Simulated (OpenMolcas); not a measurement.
**C4H10Zn (diethylzinc (DEZ)): a line through the functionals**

The species is C4H10Zn (15 atoms), meant as a singlet with charge 0. As SMILES, `CC[Zn]CC`. The coordinates come from a PBE0-D4/def2-TZVP relaxation.

The vertical ionisation energy (to the doublet cation) y, in eV, basis 6-31G(d); a is the functional's share of exact exchange. Programs: OpenMolcas 26.06.

| functional | program | a | y (eV) |
| --- | --- | --- | --- |
| TPSS | OpenMolcas | 0 | 7.97 |
| BLYP | OpenMolcas | 0 | 7.81 |
| B3LYP | OpenMolcas | 0.2 | 8.16 |
| PBE0 | OpenMolcas | 0.25 | ? |
| BHLYP | OpenMolcas | 0.5 | 8.24 |

Q: Fit y = c + s·a to the known rows and predict PBE0.

A: 
1. Means of the 4 rows: a = 0.1750, y = 8.045.
2. Σ(Δa)² = 0.1675, Σ(Δa·Δy) = 0.1205, so the slope is 0.1205/0.1675 = 0.7194.
3. Intercept: 8.045 − (0.7194) × 0.1750 = 7.919. The largest residual of the fit is 0.11.
4. PBE0: 7.919 + (0.7194) × 0.25 = 8.10 eV.

The run gave 8.21 eV, so the prediction is off by -0.11 eV, about the scatter of the fit. The rows mix families of semi-local functionals, which the line can't see.

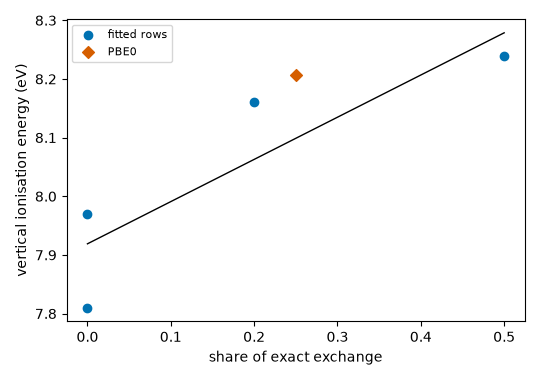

The fitted line, with the withheld row.

Time and hardware: 10 timed runs behind this (inputs of 15 atoms) took 63 s to 1.9 min of wall time each (median 83 s), on one thread of Intel Xeon 6975P-C (Granite Rapids) or Intel Xeon Platinum 8488C (Sapphire Rapids). Launch command of the longest: `pymolcas calc.input > calc.log`. The hosts were shared with other jobs, which can slow a run.
